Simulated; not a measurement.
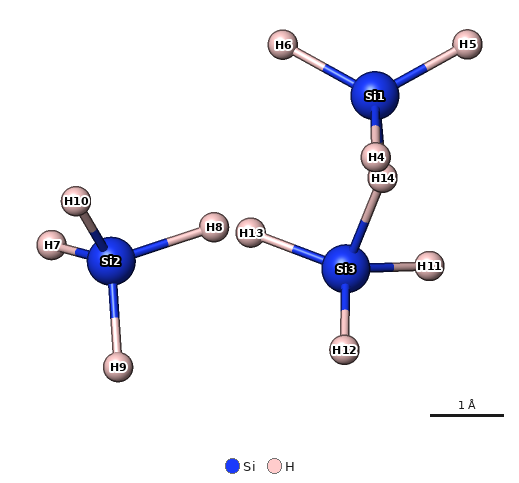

The structure as given in the input (ball-and-stick view, seen at a tilt; atoms are numbered from 1 in the order of the input). Bond lengths as drawn: H–Si 1.49 to 1.64 Å.

Run report: Si3H11 (charge +1), geometry relaxation (part 1 of 2)

The run: geometry relaxation of Si3H11, charge +1. Method and program: RKS PBE0-D4/def2-TZVPP.

Figures and captions count atoms from 1; the log counts them from 0 in places.

## Input
```yaml
crystal:
  periodic: [false, false, false]
  atoms:
    - { symbol: Si, position_ang: [1.75941429, 1.15425187, 0.31081007] }
    - { symbol: Si, position_ang: [-1.14197827, -1.81263671, 1.44576194] }
    - { symbol: Si, position_ang: [-0.62404667, 0.67628615, -1.78444663] }
    - { symbol: H, position_ang: [2.31904006, -0.22562819, 0.26533702] }
    - { symbol: H, position_ang: [2.6232724, 2.24930723, -0.22430821] }
    - { symbol: H, position_ang: [0.8655454, 1.5047264, 1.44987424] }
    - { symbol: H, position_ang: [-2.45509667, -1.11013655, 1.62826671] }
    - { symbol: H, position_ang: [-0.24265531, -0.85458627, 0.67359199] }
    - { symbol: H, position_ang: [-1.28948586, -3.04262687, 0.60316245] }
    - { symbol: H, position_ang: [-0.47109665, -2.09497311, 2.75447277] }
    - { symbol: H, position_ang: [-0.4465146, 1.64496246, -2.90632739] }
    - { symbol: H, position_ang: [-0.32127477, -0.7530024, -2.07448247] }
    - { symbol: H, position_ang: [-1.71302958, 0.97023694, -0.81176733] }
    - { symbol: H, position_ang: [0.71170622, 1.12912905, -0.95144516] }
total_charge: 1
basis:
  gaussian: { orbitals: def2-TZVPP }
hamiltonian:
  xc: pbe0
  dispersion: d4
relax:
  f_tol: 0.004
  max_steps: 150
```

Run on 4 threads of Arm Neoverse N1, 98 GiB of memory available, shared host.

Launch command:
```bash
dft run input.yaml --threads 4 --pin off --max-ram 10240MiB --backend cpu --events-out ev --progress --plain --runs-dir out
```

## Output
```
The last accepted step is kept in [file] (removed where the run ends without a failure and the disk answers)
Engine: dft, aarch64-unknown-linux-gnu
Functional definition: PBE0
  parameter a = 0.25
  parameter kappa = 0.804
  parameter beta = 0.06672455060314922
  exchange = (1 - a)*pbe_x(kappa = kappa, mu = beta*pi^2/3) + a*exact_x
  correlation = pbe_c(beta = beta)
1522 factors; their error is unknown
mean field evaluation 1: about -23792.2784 eV, gradient 1.7e1 eV
mean field evaluation 2: about -23792.9881 eV, gradient 9.0e0 eV
mean field evaluation 4: about -23793.2230 eV, gradient 1.7e-1 eV
mean field evaluation 8: about -23793.2680 eV, gradient 2.3e-1 eV
mean field -23793.26801306 eV, -874.3864718236 hartree, gradient 2.7e-5 eV, S^2 0.000000; 0 other end points of the search recorded, 0 dependent functions left out
the calculation of the forces begins
reference -23793.26805939 eV, -874.3864735261 hartree; 26, 26 occupied and 254, 254 virtual orbitals, 1522 factors
relax step   1: F+E_penalty+E_count = -23793.46308036 eV  Δ(F+E_penalty+E_count) = +0.000e0 eV  max|allowed force component| = 3.372e-1 eV/Å  Δτ_max = 0.0000 Å  (23 SCF iters, accepted)
these checks for a lower state are left out or cut short: starts, cluster_reference, orbital_swaps, neighbouring_geometries, increment
1522 factors; their error is unknown
mean field evaluation 16: about -23793.2517 eV, gradient 2.4e0 eV
mean field -23793.30345951 eV, -874.3877744565 hartree, gradient 2.1e-5 eV, S^2 0.000000; 0 other end points of the search recorded, 0 dependent functions left out
[... from here on the field's lines of each further geometry are left out, up to the last ...]
relax step   2: F+E_penalty+E_count = -23793.50200548 eV  Δ(F+E_penalty+E_count) = -3.893e-2 eV  max|allowed force component| = 8.432e-2 eV/Å  Δτ_max = 0.0493 Å  (25 SCF iters, accepted)
relax step   3: F+E_penalty+E_count = -23793.50453055 eV  Δ(F+E_penalty+E_count) = -2.525e-3 eV  max|allowed force component| = 1.772e-2 eV/Å  Δτ_max = 0.0209 Å  (26 SCF iters, accepted)
relax step   4: F+E_penalty+E_count = -23793.50483079 eV  Δ(F+E_penalty+E_count) = -3.002e-4 eV  max|allowed force component| = 1.108e-2 eV/Å  Δτ_max = 0.0160 Å  (26 SCF iters, accepted)
relax step   5: F+E_penalty+E_count = -23793.50582812 eV  Δ(F+E_penalty+E_count) = -9.973e-4 eV  max|allowed force component| = 1.053e-2 eV/Å  Δτ_max = 0.0399 Å  (26 SCF iters, accepted)
relax step   6: F+E_penalty+E_count = -23793.50339774 eV  Δ(F+E_penalty+E_count) = +2.430e-3 eV  max|allowed force component| = 1.335e-1 eV/Å  Δτ_max = 0.1969 Å  (25 SCF iters, rejected (line search))
relax step   7: F+E_penalty+E_count = -23793.47185882 eV  Δ(F+E_penalty+E_count) = +3.397e-2 eV  max|allowed force component| = 5.238e-1 eV/Å  Δτ_max = 0.0684 Å  (26 SCF iters, rejected (line search))
relax step   8: F+E_penalty+E_count = -23793.50663475 eV  Δ(F+E_penalty+E_count) = -8.066e-4 eV  max|allowed force component| = 6.033e-3 eV/Å  Δτ_max = 0.0342 Å  (25 SCF iters, accepted)
relax step   9: F+E_penalty+E_count = -23793.50859528 eV  Δ(F+E_penalty+E_count) = -1.961e-3 eV  max|allowed force component| = 3.935e-2 eV/Å  Δτ_max = 0.0977 Å  (24 SCF iters, accepted)
relax step  10: F+E_penalty+E_count = -23793.50956543 eV  Δ(F+E_penalty+E_count) = -9.701e-4 eV  max|allowed force component| = 5.837e-2 eV/Å  Δτ_max = 0.0592 Å  (26 SCF iters, accepted)
relax step  11: F+E_penalty+E_count = -23793.51150811 eV  Δ(F+E_penalty+E_count) = -1.943e-3 eV  max|allowed force component| = 7.416e-2 eV/Å  Δτ_max = 0.0674 Å  (25 SCF iters, accepted)
relax step  12: F+E_penalty+E_count = -23793.51042957 eV  Δ(F+E_penalty+E_count) = +1.079e-3 eV  max|allowed force component| = 2.396e-1 eV/Å  Δτ_max = 0.1840 Å  (25 SCF iters, rejected (line search))
relax step  13: F+E_penalty+E_count = -23793.50795738 eV  Δ(F+E_penalty+E_count) = +3.551e-3 eV  max|allowed force component| = 2.619e-1 eV/Å  Δτ_max = 0.0920 Å  (26 SCF iters, rejected (line search))
relax step  14: F+E_penalty+E_count = -23793.51442253 eV  Δ(F+E_penalty+E_count) = -2.914e-3 eV  max|allowed force component| = 3.542e-2 eV/Å  Δτ_max = 0.0446 Å  (25 SCF iters, accepted)
relax step  15: F+E_penalty+E_count = -23793.51790702 eV  Δ(F+E_penalty+E_count) = -3.484e-3 eV  max|allowed force component| = 1.306e-2 eV/Å  Δτ_max = 0.1000 Å  (25 SCF iters, accepted)
relax step  16: F+E_penalty+E_count = -23793.52042186 eV  Δ(F+E_penalty+E_count) = -2.515e-3 eV  max|allowed force component| = 1.055e-1 eV/Å  Δτ_max = 0.1464 Å  (24 SCF iters, accepted)
relax step  17: F+E_penalty+E_count = -23793.52160261 eV  Δ(F+E_penalty+E_count) = -1.181e-3 eV  max|allowed force component| = 3.309e-2 eV/Å  Δτ_max = 0.0181 Å  (25 SCF iters, accepted)
relax step  18: F+E_penalty+E_count = -23793.52196531 eV  Δ(F+E_penalty+E_count) = -3.627e-4 eV  max|allowed force component| = 1.736e-2 eV/Å  Δτ_max = 0.0291 Å  (25 SCF iters, accepted)
relax step  19: F+E_penalty+E_count = -23793.52214179 eV  Δ(F+E_penalty+E_count) = -1.765e-4 eV  max|allowed force component| = 1.451e-2 eV/Å  Δτ_max = 0.0213 Å  (25 SCF iters, accepted)
relax step  20: F+E_penalty+E_count = -23793.52224645 eV  Δ(F+E_penalty+E_count) = -1.047e-4 eV  max|allowed force component| = 6.209e-3 eV/Å  Δτ_max = 0.0158 Å  (26 SCF iters, accepted)
relax step  21: F+E_penalty+E_count = -23793.52234975 eV  Δ(F+E_penalty+E_count) = -1.033e-4 eV  max|allowed force component| = 6.687e-3 eV/Å  Δτ_max = 0.0140 Å  (26 SCF iters, accepted)
relax step  22: F+E_penalty+E_count = -23793.52254588 eV  Δ(F+E_penalty+E_count) = -1.961e-4 eV  max|allowed force component| = 2.217e-2 eV/Å  Δτ_max = 0.0503 Å  (25 SCF iters, accepted)
relax step  23: F+E_penalty+E_count = -23793.52266459 eV  Δ(F+E_penalty+E_count) = -1.187e-4 eV  max|allowed force component| = 2.215e-2 eV/Å  Δτ_max = 0.0171 Å  (26 SCF iters, accepted)
relax step  24: F+E_penalty+E_count = -23793.52302230 eV  Δ(F+E_penalty+E_count) = -3.577e-4 eV  max|allowed force component| = 4.920e-2 eV/Å  Δτ_max = 0.0947 Å  (25 SCF iters, accepted)
relax step  25: F+E_penalty+E_count = -23793.52318381 eV  Δ(F+E_penalty+E_count) = -1.615e-4 eV  max|allowed force component| = 3.173e-2 eV/Å  Δτ_max = 0.0056 Å  (20 SCF iters, accepted)
relax step  26: F+E_penalty+E_count = -23793.52332507 eV  Δ(F+E_penalty+E_count) = -1.413e-4 eV  max|allowed force component| = 1.671e-2 eV/Å  Δτ_max = 0.0113 Å  (26 SCF iters, accepted)
relax step  27: F+E_penalty+E_count = -23793.52348887 eV  Δ(F+E_penalty+E_count) = -1.638e-4 eV  max|allowed force component| = 9.482e-3 eV/Å  Δτ_max = 0.0384 Å  (25 SCF iters, accepted)
relax step  28: F+E_penalty+E_count = -23793.52353597 eV  Δ(F+E_penalty+E_count) = -4.710e-5 eV  max|allowed force component| = 3.059e-2 eV/Å  Δτ_max = 0.0661 Å  (25 SCF iters, accepted)
relax step  29: F+E_penalty+E_count = -23793.52364160 eV  Δ(F+E_penalty+E_count) = -1.056e-4 eV  max|allowed force component| = 1.041e-2 eV/Å  Δτ_max = 0.0074 Å  (26 SCF iters, accepted)
relax step  30: F+E_penalty+E_count = -23793.52368271 eV  Δ(F+E_penalty+E_count) = -4.110e-5 eV  max|allowed force component| = 4.753e-3 eV/Å  Δτ_max = 0.0131 Å  (26 SCF iters, accepted)
relax step  31: F+E_penalty+E_count = -23793.52371715 eV  Δ(F+E_penalty+E_count) = -3.444e-5 eV  max|allowed force component| = 4.366e-3 eV/Å  Δτ_max = 0.0308 Å  (25 SCF iters, accepted)
relax step  32: F+E_penalty+E_count = -23793.52372729 eV  Δ(F+E_penalty+E_count) = -1.014e-5 eV  max|allowed force component| = 4.654e-3 eV/Å  Δτ_max = 0.0250 Å  (25 SCF iters, accepted)
the calculation of the forces begins
reference -23793.32304566 eV, -874.3884942346 hartree; 26, 26 occupied and 254, 254 virtual orbitals, 1522 factors
relax step  33: F+E_penalty+E_count = -23793.52373447 eV  Δ(F+E_penalty+E_count) = -7.189e-6 eV  max|allowed force component| = 1.605e-3 eV/Å  Δτ_max = 0.0037 Å  (20 SCF iters, accepted)
```

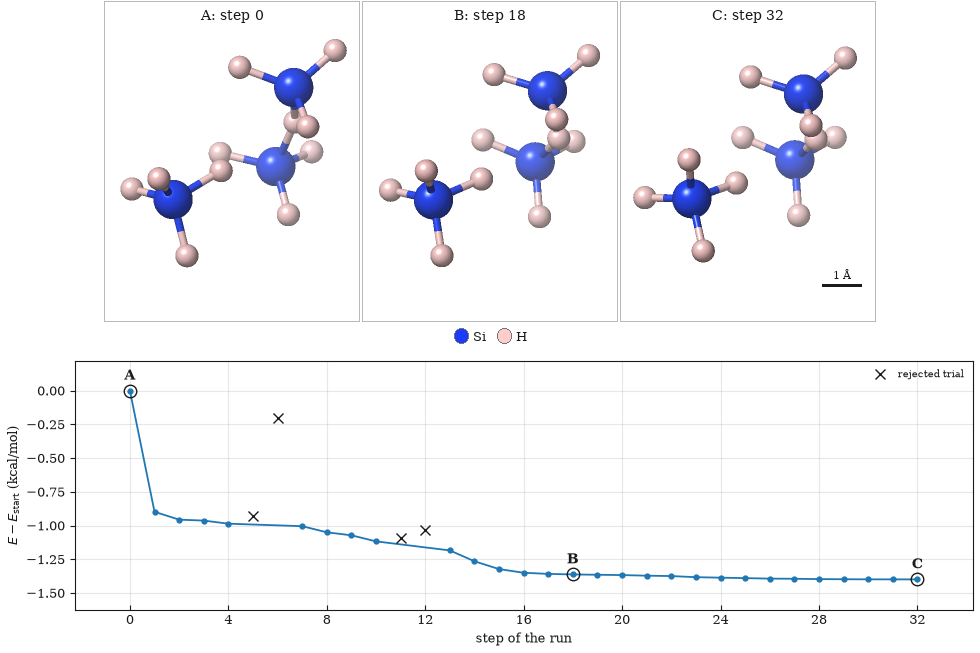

Frames of the relaxation (ball-and-stick view, seen at a tilt) above the curves, on which the letters mark them (the first geometry is step 0 here and step 1 in the log).

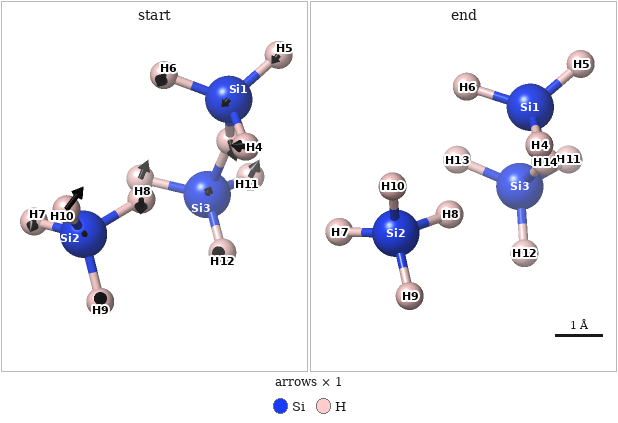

Before (left) and after (right) the relaxation, at one scale (ball-and-stick view, seen at a tilt). The black arrows give the displacements, at true length. The largest move after the best rigid fit is that of H10, 0.64 Å. Largest moves by element: H 0.64 Å, Si 0.23 Å. Among the contacts that change: Si1–H14 1.641 → 1.620 Å, Si2–H8 1.524 → 1.504 Å, Si1–H4 1.490 → 1.471 Å, Si2–H10 1.498 → 1.482 Å. Among the angles that change: Si1–H14–Si3 156.4° → 139.1°, H4–Si1–H14 101.7° → 96.9°, H12–Si3–H14 101.5° → 96.9°. After 32 geometry steps the energy has fallen by 1.40 kcal/mol. The largest force component goes from 0.34 to 0.0016 eV/Å. The line search rejected the trial steps at points 5, 6, 11, 12 (counted from 0) and went back. (Atoms are counted from 1 in the order of the input.)

The PBE0-D4/def2-TZVPP relaxation behind this (14 atoms in its input) took 4.3 min of wall time on 4 threads of Arm Neoverse N1. The machine was shared, so the time is rough. The program was a development build.
